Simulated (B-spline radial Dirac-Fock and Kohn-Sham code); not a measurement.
Fermium in charge state +14 (Fm¹⁴⁺) ([Xe] 4f14 5d10 5f5 6s2 6p1). Level of theory: Dirac–Fock ΔSCF (average of configuration, Fermi nucleus, Breit and QED terms, no correlation); calculated with a B-spline radial code. Open shells are averaged over j.

A figure with this caption is to be made: «Bars give the relaxation, Breit and QED contributions (eV) to the binding energies of the deepest subshells, counted from the Koopmans value, on an axis that is logarithmic beyond ±1 eV.» What will it show?

For 1s (bound by 142.20 keV) relaxation contributes −107 eV, the Breit interaction −645 eV and QED −346 eV, so Breit is the largest correction there. For 4p3/2 the three are −11.5 eV, −2.9 eV and −0.58 eV. Relaxation is largest in size for 1s.

The result:

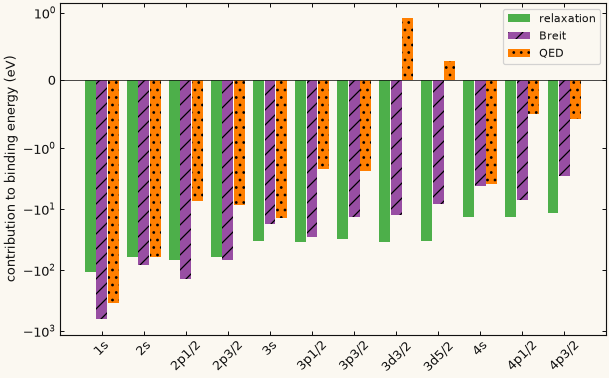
